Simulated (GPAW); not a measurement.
# Across a slab of LiCl

LiCl (space group Fm3̄m, No. 225); a = 5.158 Å. An unrelaxed 10.3 Å thick slab with its faces normal to [001] was run with PBE in GPAW. The curves are averages over planes parallel to the faces: above, the electron density less that of free spherical atoms; below, what this does to the electrostatic potential. Grey lines mark the atomic planes; the vacuum lies on both sides.

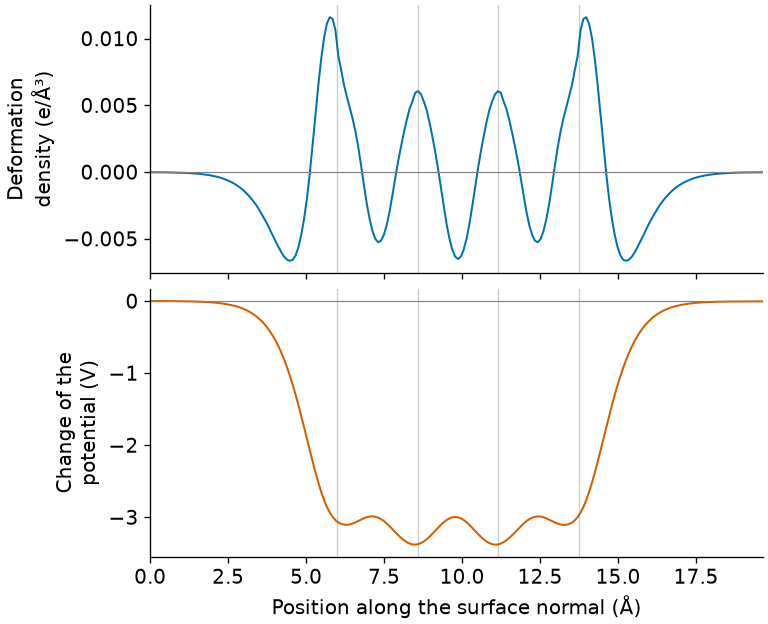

Averaged over the slab the potential changes by −3.09 V. Superposed free atoms alone have a mean inner potential of 11.53 V, so the slab comes to 8.44 V. The inner potential measures how far the electron clouds reach out, and bonding draws them in.

Values given without a source come from calculations.

Run times and hardware (GPAW, PBE, LiCl, cutoff 550 eV), all on 4 MPI ranks of Arm Neoverse V1, shared host:

| run | atoms | k-mesh | wall time |
| --- | --- | --- | --- |
| SCF and density | 2 | 6×6×6 | 4.4 s |
| slab of the crystal | – | 4×4×1 | 28 s |
